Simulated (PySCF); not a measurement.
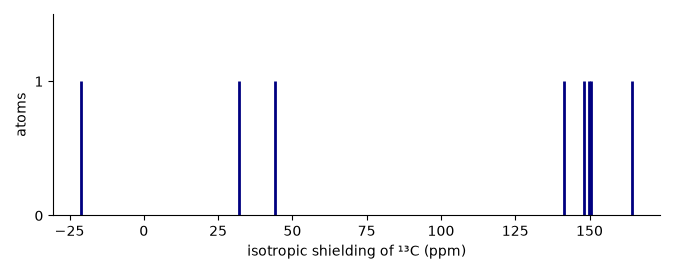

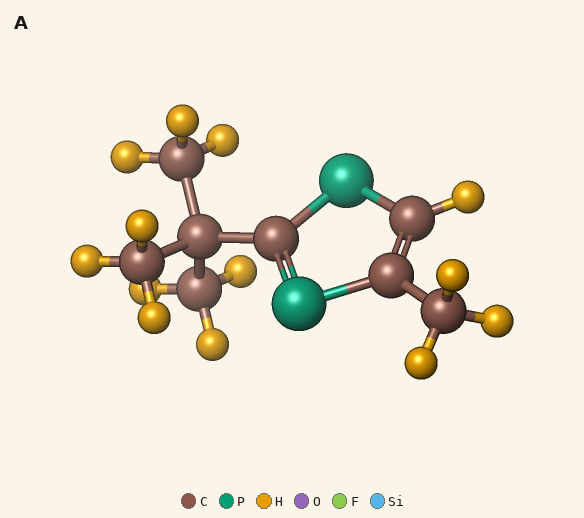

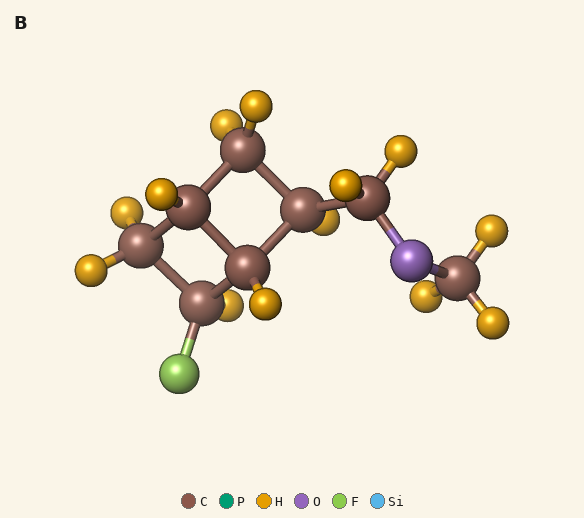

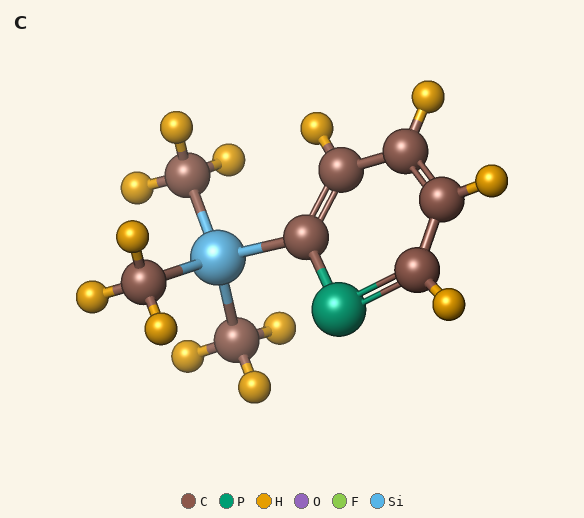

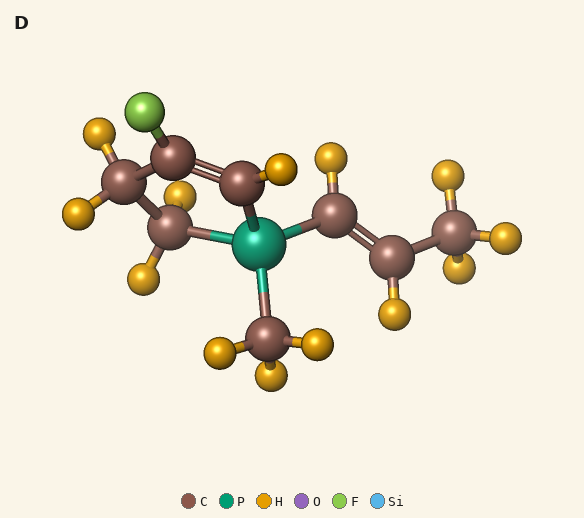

The sticks are computed shieldings of one of the molecules, for one fixed geometry (GFN2-xTB) with near-equal lines merged to their mean. Low shielding means a high chemical shift. Method: GIAO PBE0/pcSseg-1 NMR shielding, non-relativistic, gas phase (PySCF 2.14.0).

Question: Which molecule gives this pattern?

Answer: A, `Cc1c[p-]c(C(C)(C)C)p1`. Its 8 C atoms give lines at −21.2, 32.2, 44.3, 141.5, 148.0, 149.7, 150.4, 164.4 ppm.

The geometry is semi-empirical. Around P, Si such bond lengths and angles can be off by a tenth of an ångström or more and by several degrees, and values that hang on the shape move with them.

Time and hardware: 4 timed runs behind this (PBE0/pcSseg-1 NMR shielding; inputs of 23 atoms) took 63 to 77 s of wall time each, on one thread of Arm Neoverse V1 or Arm Neoverse V2. The hosts were shared with other jobs.
